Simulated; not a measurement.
# BP: electron bands

A single layer of BP with a hexagonal cell, flat; a = 3.214 Å in the plane. These bands were computed with PBE (a plane-wave cutoff of 420 eV and 12 × 12 × 1 k-points). Dots are the computed points. Zero is the top of the valence band.

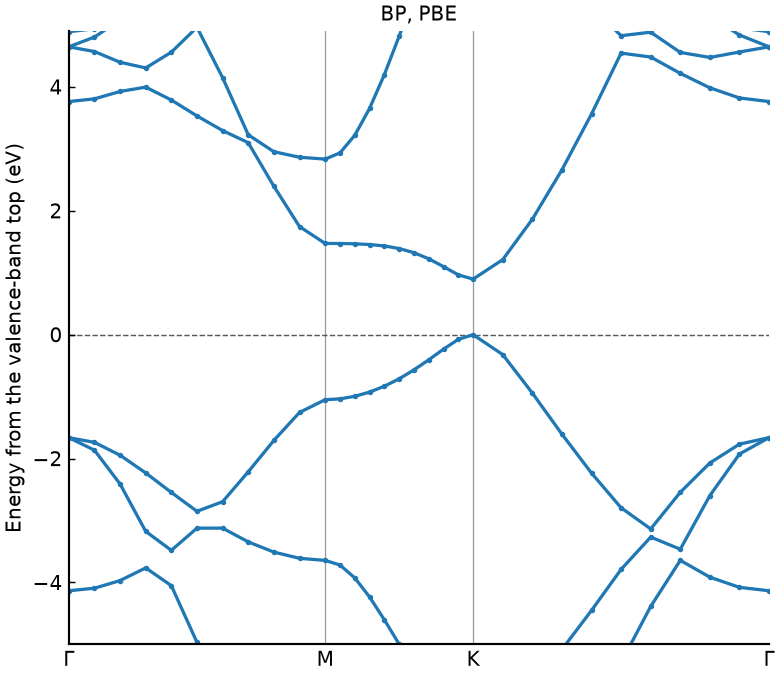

Both band edges lie at K on this path. The gap is 0.90 eV and direct on this path, to within 0.01 eV. PBE as a rule gives too small a gap, so the measured one is probably larger.

| point | highest filled (eV) | lowest empty (eV) | difference (eV) |
| --- | --- | --- | --- |
| Γ | −1.66 | 3.76 | 5.43 |
| M | −1.05 | 1.47 | 2.52 |
| K | 0.00 | 0.90 | 0.90 |

Run time: 13 s on 12 threads of Arm Neoverse V2, shared host (SCF and bands, PBE, BP, 2 atoms, k-mesh 12×12×1, cutoff 420 eV).
